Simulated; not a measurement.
Mo2Ru3: geometry relaxation (part 1 of 2)

Mo2Ru3 (P-6m2, 10 atoms in the cell), computed with DFT PBE, scalar-relativistic, plane waves, PAW, no spin polarisation.

The structure was made by a generator, so it may or may not be a known phase.

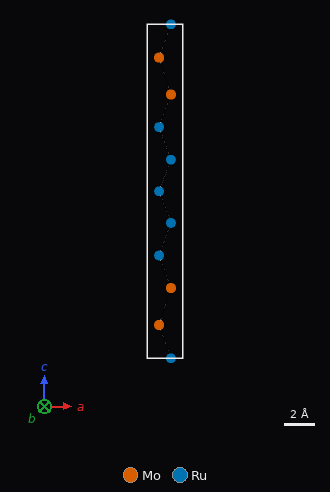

*The input geometry (ball-and-stick view of the cell of the calculation, along the b axis).*

Near neighbours in the crystal (not all of them lie inside the picture): Mo has 9 Mo at 2.75 to 2.94 Å and 3 Ru at 2.70 to 2.74 Å; Ru has 3 Mo at 2.70 Å and 9 Ru at 2.70 to 2.75 Å; Ru has 12 Ru at 2.65 to 2.75 Å; Ru has 6 Mo at 2.74 Å and 6 Ru at 2.75 Å.

### The input
```yaml
crystal:
  lattice:
    - [2.7516090001, 0.0, 0.0]
    - [-1.3758045001, 2.3829632954, 0.0]
    - [0.0, 0.0, 22.3562027665]
  atoms:
    - { symbol: Mo, position: [0.3333333333, 0.6666666667, 0.9003642219] }
    - { symbol: Mo, position: [0.3333333333, 0.6666666667, 0.0996357781] }
    - { symbol: Mo, position: [0.6666666667, 0.3333333333, 0.2102553109] }
    - { symbol: Mo, position: [0.6666666667, 0.3333333333, 0.7897446891] }
    - { symbol: Ru, position: [0.3333333333, 0.6666666667, 0.3077017022] }
    - { symbol: Ru, position: [0.3333333333, 0.6666666667, 0.5] }
    - { symbol: Ru, position: [0.3333333333, 0.6666666667, 0.6922982978] }
    - { symbol: Ru, position: [0.6666666667, 0.3333333333, 0.0] }
    - { symbol: Ru, position: [0.6666666667, 0.3333333333, 0.4052225576] }
    - { symbol: Ru, position: [0.6666666667, 0.3333333333, 0.5947774424] }
basis:
  ecutwfc: 420
kpoints:
  mp_grid: { grid: [18, 18, 2] }
hamiltonian:
  xc: pbe
scf:
  occupations: { method: gaussian, width: 0.1 }
output:
  forces: true
  stress: true
  eigenvalues: true
relax:
  adjacent_minimum: "off"
  f_tol: 0.01
  max_steps: 80
  cell: { stress_tol: 0.05 }
```

Machine: 4 threads of Arm Neoverse N1, 24 GiB of memory available, shared host.

Run as:
```bash
dft run input.yaml --threads 4 --pin off --max-ram 8192MiB --backend cpu --events-out ev --progress --plain --runs-dir out
```

### The program's output
```
Engine: dft, aarch64-unknown-linux-gnu
Pseudopotentials: kind: paw
Pseudopotential: Mo, paw, valence charge 14, recommended cutoff 420 eV (normal), Mo.paw
Pseudopotential: Ru, paw, valence charge 16, recommended cutoff 420 eV (normal), Ru.paw
Functional definition: PBE
  parameter kappa = 0.804
  parameter beta = 0.06672455060314922
  exchange = pbe_x(kappa = kappa, mu = beta*pi^2/3)
  correlation = pbe_c(beta = beta)
Crystal: 10 atoms, lattice volume = 146.589 Å³
Basis set: ecut = 420 eV, 2853 PW (Γ), exchange–correlation on 40×40×300 points (8 copies of the dense FFT grid, shifted against one another)
Bands: 92, of which v1, the nominal top of the filled ones, is band 76 counted from 1 (75 counted from 0)
Symmetry: 12 space group operations
Space group: P-6m2 (ITA 187), of the structure as read, at distance tolerance 5.3e-5 Å
k-points: 74 of 648 (time reversal used)
Non-local potential: Mo, projectors of the file, l = 0: 3, l = 1: 2, l = 2: 2, l = 3: 1
Non-local potential: Ru, projectors of the file, l = 0: 3, l = 1: 2, l = 2: 2, l = 3: 1
PAW form: soft (Blöchl's): semilocal exchange-correlation on the pseudo side does not see the compensation charge
PAW one-centre angular grid: Mo, 590 points (default); XC on 64 Gauss nodes
PAW one-centre angular grid: Ru, 590 points (default); XC on 64 Gauss nodes
Initial density: superposition of atomic densities (neutral atoms: chi_scale 0, normalization atom), corrected by the library's trained network
Initial wavefunctions: pseudopotential atomic-orbital guess
Functional: x = pbe(κ = 0.804, μ = 0.2195149727645171), c = pbe(β = 0.06672455060314922)
SCF iter   1: F=—  HF=-55095.209723 eV  |F-HF|=—  |Δ(HF+E_count)|=         —  Δρ=1.46e-2  dr2=5.13e0  ethr=1.77e-3  ⟨swp⟩=4.9  Hψ=20676  notcnv=0
preconditioner: auto → Kerker (q_TF=auto, 2.745 Å⁻¹)  [metal: Δε(μ)=0.008 eV  Ē_g=4.537 eV  σ=0.100 eV  W_gap=0.05  n_scr=48 (ndim 8)  ℏωp=26.0 eV  f_vac=0.000  D(μ)=9.67/eV (n_scr^D=114)]
SCF iter   2: F=—  HF=-55095.180002 eV  |F-HF|=—  |Δ(HF+E_count)|=   2.97e-2  Δρ=7.53e-3  dr2=1.72e0  ethr=1.77e-3  ⟨swp⟩=1.0  Hψ=7844  notcnv=0
SCF iter   3: F=—  HF=-55095.164877 eV  |F-HF|=—  |Δ(HF+E_count)|=   1.51e-2  Δρ=1.04e-3  dr2=5.23e-2  ethr=1.13e-3  ⟨swp⟩=1.0  Hψ=6307  notcnv=0
SCF iter   4: F=—  HF=-55095.164034 eV  |F-HF|=—  |Δ(HF+E_count)|=   8.43e-4  Δρ=2.73e-4  dr2=1.49e-3  ethr=3.44e-5  ⟨swp⟩=1.0  Hψ=6307  notcnv=0
SCF iter   5: F=—  HF=-55095.164014 eV  |F-HF|=—  |Δ(HF+E_count)|=   1.98e-5  Δρ=8.39e-5  dr2=1.87e-4  ethr=9.79e-7  ⟨swp⟩=1.0  Hψ=6310  notcnv=0
SCF iter   6: F=—  HF=-55095.164013 eV  |F-HF|=—  |Δ(HF+E_count)|=   6.90e-7  Δρ=2.78e-5  dr2=2.57e-6  ethr=1.23e-7  ⟨swp⟩=1.4  Hψ=6348  notcnv=0
SCF iter   7: F=—  HF=-55095.163992 eV  |F-HF|=—  |Δ(HF+E_count)|=   2.08e-5  Δρ=8.15e-6  dr2=4.38e-7  ethr=1.69e-9  ⟨swp⟩=2.1  Hψ=12070  notcnv=0  defer=3
SCF iter   8: F=-55095.163992 eV  HF=-55095.163992 eV  |F-HF|=6.43e-8  |Δ(HF+E_count)|=   1.77e-8  Δρ=2.36e-6  dr2=6.77e-8  ethr=6.58e-11  ⟨swp⟩=7.4  Hψ=22251  notcnv=0
SCF 1 converged in 8 iterations: F = -55095.163992 eV  dr2 = 6.77e-8
  greatest PAW one-centre occupation: 0.998 electrons in one spin orbital (limit 2), on the Mo atom at site 1 (counted from 0), in its partial waves of l = 0
relax step   1: F+E_penalty+E_count = -55095.16399217 eV  Δ(F+E_penalty+E_count) = +0.000e0 eV  max|allowed force component| = 6.068e-2 eV/Å  Δτ_max = 0.0000 Å  P = -0.332 GPa  Ω = 146.589 Å³  (8 SCF iters, dr2 threshold 1.00e-7 eV, accepted)
Crystal: 10 atoms, lattice volume = 146.136 Å³
Initial density: handed on by an earlier stage of this run
Initial wavefunctions: those handed on with the density
iter 1 solved again at ethr=1.72e-5 eV; its pass at ethr=3.10e-3 eV (dr2=2.62e-2 eV) is discarded
SCF iter   1: F=—  HF=-55095.164608 eV  |F-HF|=—  |Δ(HF+E_count)|=         —  Δρ=9.74e-4  dr2=2.63e-2  ethr=1.72e-5  ⟨swp⟩=1.0  Hψ=19892  notcnv=0
preconditioner: auto → Kerker (q_TF=auto, 2.746 Å⁻¹)  [metal: Δε(μ)=0.003 eV  Ē_g=4.565 eV  σ=0.100 eV  W_gap=0.02  n_scr=48 (ndim 8)  ℏωp=26.1 eV  f_vac=0.000  D(μ)=9.34/eV (n_scr^D=114)]
SCF iter   2: F=—  HF=-55095.164399 eV  |F-HF|=—  |Δ(HF+E_count)|=   2.08e-4  Δρ=5.17e-4  dr2=8.53e-3  ethr=1.72e-5  ⟨swp⟩=1.0  Hψ=6808  notcnv=0
SCF iter   3: F=—  HF=-55095.164298 eV  |F-HF|=—  |Δ(HF+E_count)|=   1.01e-4  Δρ=9.80e-5  dr2=1.19e-4  ethr=5.61e-6  ⟨swp⟩=1.0  Hψ=6808  notcnv=0
SCF iter   4: F=—  HF=-55095.164287 eV  |F-HF|=—  |Δ(HF+E_count)|=   1.09e-5  Δρ=3.44e-5  dr2=2.62e-5  ethr=7.82e-8  ⟨swp⟩=2.0  Hψ=7507  notcnv=0
SCF iter   5: F=—  HF=-55095.164287 eV  |F-HF|=—  |Δ(HF+E_count)|=   2.18e-7  Δρ=1.08e-5  dr2=6.81e-7  ethr=1.72e-8  ⟨swp⟩=1.2  Hψ=6936  notcnv=0
SCF iter   6: F=-55095.164287 eV  HF=-55095.164287 eV  |F-HF|=1.05e-7  |Δ(HF+E_count)|=   2.03e-8  Δρ=2.39e-6  dr2=1.10e-7  ethr=3.17e-10  ⟨swp⟩=4.1  Hψ=19388  notcnv=0
SCF 2 converged in 6 iterations: F = -55095.164287 eV  dr2 = 1.10e-7
relax step   2: F+E_penalty+E_count = -55095.16428683 eV  Δ(F+E_penalty+E_count) = -2.947e-4 eV  max|allowed force component| = 1.578e-2 eV/Å  Δτ_max = 0.0073 Å  P = +0.524 GPa  Ω = 146.136 Å³  energy of the carried Pulay correction = +1.634e-4 eV  (6 SCF iters, dr2 threshold 4.82e-7 eV, accepted)
Crystal: 10 atoms, lattice volume = 146.409 Å³
iter 1 solved again at ethr=9.86e-6 eV; its pass at ethr=3.10e-3 eV (dr2=1.50e-2 eV) is discarded
SCF iter   1: F=—  HF=-55095.164841 eV  |F-HF|=—  |Δ(HF+E_count)|=         —  Δρ=6.20e-4  dr2=1.51e-2  ethr=9.86e-6  ⟨swp⟩=1.0  Hψ=19836  notcnv=0
preconditioner: auto → Kerker (q_TF=auto, 2.745 Å⁻¹)  [metal: Δε(μ)=0.001 eV  Ē_g=4.555 eV  σ=0.100 eV  W_gap=0.01  n_scr=48 (ndim 8)  ℏωp=26.0 eV  f_vac=0.000  D(μ)=9.37/eV (n_scr^D=114)]
SCF iter   2: F=—  HF=-55095.164746 eV  |F-HF|=—  |Δ(HF+E_count)|=   9.58e-5  Δρ=3.11e-4  dr2=5.03e-3  ethr=9.86e-6  ⟨swp⟩=1.0  Hψ=6808  notcnv=0
SCF iter   3: F=—  HF=-55095.164698 eV  |F-HF|=—  |Δ(HF+E_count)|=   4.72e-5  Δρ=5.31e-5  dr2=1.05e-4  ethr=3.31e-6  ⟨swp⟩=1.0  Hψ=6808  notcnv=0
SCF iter   4: F=—  HF=-55095.164680 eV  |F-HF|=—  |Δ(HF+E_count)|=   1.83e-5  Δρ=2.18e-5  dr2=1.37e-5  ethr=6.90e-8  ⟨swp⟩=1.1  Hψ=6897  notcnv=0
iter 5 did not close the SCF: its close was put off for the readings that it lacked (scf_convergence_deferred on its scf_iter line)
SCF iter   5: F=-55095.164680 eV  HF=-55095.164680 eV  |F-HF|=2.47e-7  |Δ(HF+E_count)|=   2.37e-7  Δρ=6.54e-6  dr2=2.68e-7  ethr=9.02e-9  ⟨swp⟩=2.0  Hψ=7520  notcnv=0
SCF iter   6: F=-55095.164680 eV  HF=-55095.164680 eV  |F-HF|=7.07e-9  |Δ(HF+E_count)|=   3.73e-8  Δρ=1.42e-6  dr2=8.49e-9  ethr=1.77e-10  ⟨swp⟩=2.3  Hψ=19930  notcnv=0
SCF 3 converged in 6 iterations: F = -55095.164680 eV  dr2 = 8.49e-9
  greatest PAW one-centre occupation: 0.998 electrons in one spin orbital (limit 2), on the Mo atom at site 0 (counted from 0), in its partial waves of l = 0
relax step   3: F+E_penalty+E_count = -55095.16467979 eV  Δ(F+E_penalty+E_count) = -3.930e-4 eV  max|allowed force component| = 1.711e-2 eV/Å  Δτ_max = 0.0017 Å  P = +0.002 GPa  Ω = 146.409 Å³  energy of the carried Pulay correction = +6.501e-5 eV  (6 SCF iters, dr2 threshold 1.00e-6 eV, accepted)
Crystal: 10 atoms, lattice volume = 146.407 Å³
iter 1 solved again at ethr=3.33e-8 eV; its pass at ethr=3.10e-3 eV (dr2=5.06e-5 eV) is discarded
SCF iter   1: F=—  HF=-55095.164718 eV  |F-HF|=—  |Δ(HF+E_count)|=         —  Δρ=1.04e-4  dr2=4.95e-5  ethr=3.33e-8  ⟨swp⟩=1.4  Hψ=20023  notcnv=0
preconditioner: auto → Kerker (q_TF=auto, 2.745 Å⁻¹)  [metal: Δε(μ)=0.004 eV  Ē_g=4.554 eV  σ=0.100 eV  W_gap=0.02  n_scr=48 (ndim 8)  ℏωp=26.0 eV  f_vac=0.000  D(μ)=9.37/eV (n_scr^D=114)]
SCF iter   2: F=—  HF=-55095.164701 eV  |F-HF|=—  |Δ(HF+E_count)|=   1.77e-5  Δρ=6.00e-5  dr2=1.76e-5  ethr=3.26e-8  ⟨swp⟩=1.0  Hψ=6808  notcnv=0
SCF iter   3: F=—  HF=-55095.164704 eV  |F-HF|=—  |Δ(HF+E_count)|=   2.94e-6  Δρ=9.16e-6  dr2=5.39e-7  ethr=1.16e-8  ⟨swp⟩=1.0  Hψ=6820  notcnv=0
SCF iter   4: F=—  HF=-55095.164704 eV  |F-HF|=—  |Δ(HF+E_count)|=   5.27e-9  Δρ=2.32e-6  dr2=7.81e-8  ethr=3.54e-10  ⟨swp⟩=1.1  Hψ=6918  notcnv=0
iter 5 did not close the SCF: its close was put off for the readings that it lacked (scf_convergence_deferred on its scf_iter line)
SCF iter   5: F=-55095.164704 eV  HF=-55095.164704 eV  |F-HF|=1.05e-8  |Δ(HF+E_count)|=   2.12e-9  Δρ=8.29e-7  dr2=1.08e-8  ethr=5.14e-11  ⟨swp⟩=1.1  Hψ=6883  notcnv=0
SCF iter   6: F=-55095.164704 eV  HF=-55095.164704 eV  |F-HF|=2.47e-10  |Δ(HF+E_count)|=  3.06e-10  Δρ=2.61e-7  dr2=2.67e-10  ethr=7.12e-12  ⟨swp⟩=2.2  Hψ=19808  notcnv=0
SCF 4 converged in 6 iterations: F = -55095.164704 eV  dr2 = 2.67e-10
relax step   4: F+E_penalty+E_count = -55095.16470364 eV  Δ(F+E_penalty+E_count) = -2.386e-5 eV  max|allowed force component| = 3.727e-3 eV/Å  Δτ_max = 0.0011 Å  P = +0.004 GPa  Ω = 146.407 Å³  energy of the carried Pulay correction = +6.570e-5 eV  (6 SCF iters, dr2 threshold 1.83e-8 eV, accepted)
Initial wavefunctions: pseudopotential atomic-orbital guess (no wavefunctions were taken with the density)
iter 1 solved again at ethr=1.13e-7 eV; its pass at ethr=3.10e-3 eV (dr2=1.71e-4 eV) is discarded
SCF iter   1: F=—  HF=-55095.164643 eV  |F-HF|=—  |Δ(HF+E_count)|=         —  Δρ=4.02e-6  dr2=4.88e-9  ethr=1.13e-7  ⟨swp⟩=3.0  Hψ=39645  notcnv=0
eigensolver tolerance schedule: the retry pair's looser diagonalisation over-reported the residual by 35105.46 of it (diagonalisation noise at an unbounded share of the residual, at the tolerance the schedule requests for it); recorded, not acted on — ethr = c·dr2/N_el stays at c = 1.0e-1
preconditioner: auto → Kerker (q_TF=auto, 2.745 Å⁻¹)  [metal: Δε(μ)=0.005 eV  Ē_g=4.554 eV  σ=0.100 eV  W_gap=0.03  n_scr=48 (ndim 8)  ℏωp=26.0 eV  f_vac=0.000  D(μ)=9.37/eV (n_scr^D=114)]
SCF iter   2: F=—  HF=-55095.164633 eV  |F-HF|=—  |Δ(HF+E_count)|=   1.04e-5  Δρ=1.94e-6  dr2=1.19e-9  ethr=3.21e-12  ⟨swp⟩=3.0  Hψ=18052  notcnv=0
SCF iter   3: F=—  HF=-55095.164633 eV  |F-HF|=—  |Δ(HF+E_count)|=  1.60e-10  Δρ=8.21e-7  dr2=3.53e-10  ethr=1.00e-12  ⟨swp⟩=2.0  Hψ=12442  notcnv=0
iter 4 did not close the SCF: its close was put off for the readings that it lacked (scf_convergence_deferred on its scf_iter line)
SCF iter   4: F=-55095.164633 eV  HF=-55095.164633 eV  |F-HF|=1.46e-11  |Δ(HF+E_count)|=  8.00e-11  Δρ=6.60e-8  dr2=1.67e-11  ethr=1.00e-12  ⟨swp⟩=1.0  Hψ=6808  notcnv=0
iter 5 did not close the SCF: its close was put off for the readings that it lacked (scf_convergence_deferred on its scf_iter line)
SCF iter   5: F=-55095.164633 eV  HF=-55095.164633 eV  |F-HF|=7.28e-12  |Δ(HF+E_count)|=    0.00e0  Δρ=1.11e-8  dr2=1.15e-12  ethr=1.00e-12  ⟨swp⟩=1.0  Hψ=6808  notcnv=0
iter 6 did not close the SCF: its close was put off for the readings that it lacked (scf_convergence_deferred on its scf_iter line)
SCF iter   6: F=-55095.164633 eV  HF=-55095.164633 eV  |F-HF|=1.46e-11  |Δ(HF+E_count)|=    0.00e0  Δρ=5.20e-9  dr2=9.05e-14  ethr=1.00e-12  ⟨swp⟩=1.0  Hψ=6808  notcnv=0
iter 7 did not close the SCF: its close was put off for the readings that it lacked (scf_convergence_deferred on its scf_iter line)
SCF iter   7: F=-55095.164633 eV  HF=-55095.164633 eV  |F-HF|=1.46e-11  |Δ(HF+E_count)|=  1.46e-11  Δρ=1.62e-9  dr2=6.78e-15  ethr=1.00e-12  ⟨swp⟩=1.0  Hψ=6808  notcnv=0
SCF iter   8: F=-55095.164633 eV  HF=-55095.164633 eV  |F-HF|=0.00e0  |Δ(HF+E_count)|=  1.46e-11  Δρ=4.18e-10  dr2=4.80e-16  ethr=1.00e-12  ⟨swp⟩=1.0  Hψ=13928  notcnv=0
SCF 5 converged in 8 iterations: F = -55095.164633 eV  dr2 = 4.80e-16
relax step   5: F+E_penalty+E_count = -55095.16463252 eV  Δ(F+E_penalty+E_count) = +7.113e-5 eV  max|allowed force component| = 3.728e-3 eV/Å  Δτ_max = 0.0000 Å  P = +0.005 GPa  Ω = 146.407 Å³  stress off target by 5.77e-3 GPa  SCF on the basis re-selected at this cell (its energy is not comparable with the rows above)  (8 SCF iters)
```

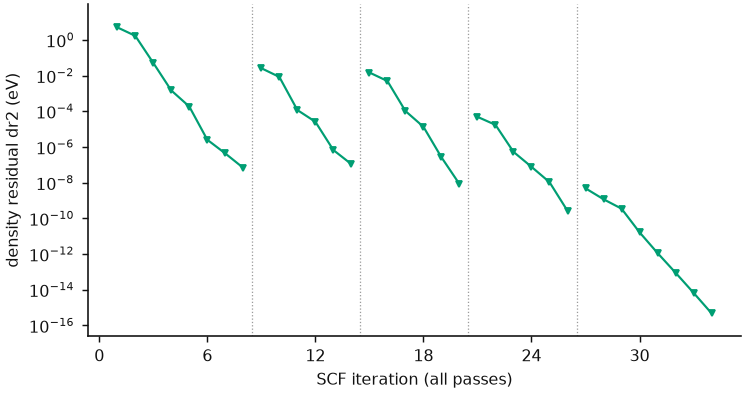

*Convergence of the self-consistent field: density residual dr2 against the SCF iteration. The dotted lines part the SCF passes of the relaxation: geometry steps, rejected trials and re-solves on a re-selected basis.*

The 5 passes take 6 to 8 iterations each, 34 in all.

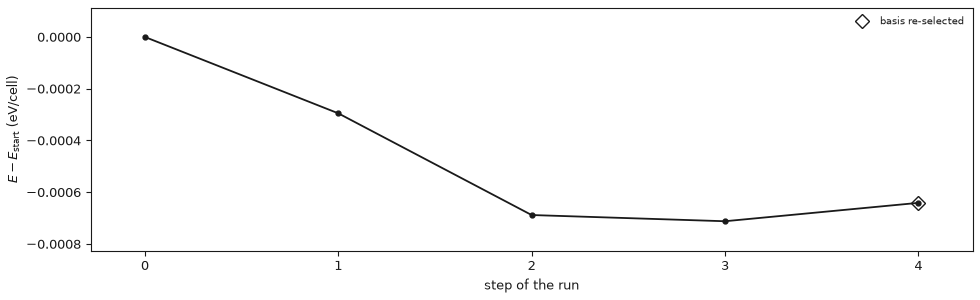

*Progress of the relaxation, step by step (the first geometry is step 0 here and step 1 in the log).*

Over 3 geometry steps the energy falls by 0.7 meV per cell of the calculation. The largest force component goes from 0.061 to 0.0037 eV/Å. Pressure: −0.33 GPa at the start and 0.00 GPa at the end. The largest moves relative to the cell, 0.007 Å, are those of Ru5 and Ru7. By element the largest moves are Ru 0.007 Å, Mo 0.001 Å. The volume changes by −0.1 %, with a = b 2.752 → 2.751 Å (0.0 %), c 22.356 → 22.343 Å (−0.1 %). Among the contacts that change: Ru5–Ru9 2.698 → 2.690 Å. The space group stays P-6m2 (No. 187). A last SCF at the same geometry on a re-selected plane-wave basis shifts the energy by +0.1 meV per cell of the calculation. (Atoms are counted from 1 in the order of the input.)

The PBE cell relaxation behind this (10 atoms in its input) needed 3.7 min of wall time on 4 threads of Arm Neoverse N1. The machine was shared, and the program was a development build.
